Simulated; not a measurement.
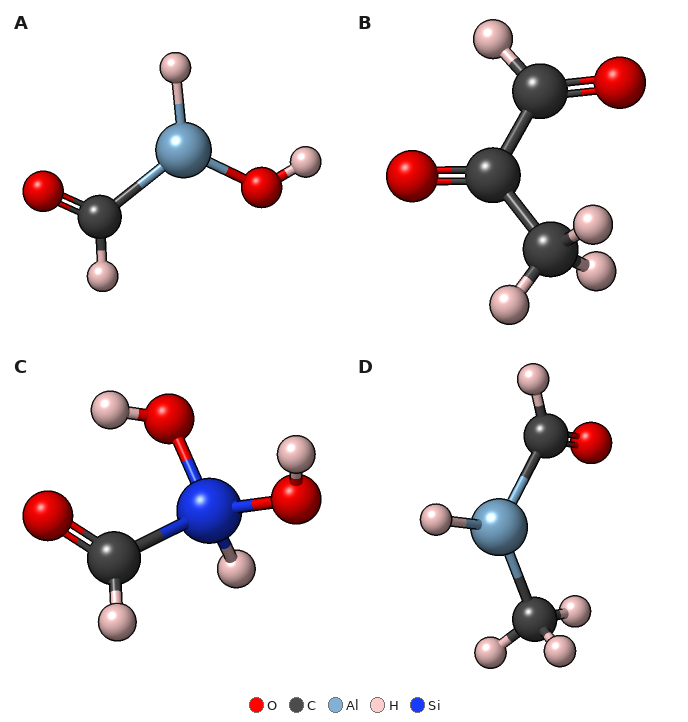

The picture comes from a calculation with the program.

```xyz
9
charge 0, multiplicity 1
C    -0.6237    0.8041   -1.1119
Al   -0.0216   -0.7836   -0.1710
C     0.8897   -0.4945    1.6233
O     0.9498    0.6368    2.0554
H    -0.0882    0.9237   -2.0600
H    -0.4620    1.7046   -0.5153
H    -1.6872    0.7412   -1.3636
H    -0.2058   -2.2662   -0.7206
H     1.3373   -1.3124    2.2465
```

**Which picture belongs to the input above?**

D. The file holds C2H5AlO, `[CH3][AlH][CH]=O`.

Run times: 4 timed runs behind this (inputs of 7 to 9 atoms) took 3.2 to 40 s of wall time each, on 2 threads of Arm Neoverse V1 or Arm Neoverse V2. The hosts were shared, so the times are rough. The program was a development build.
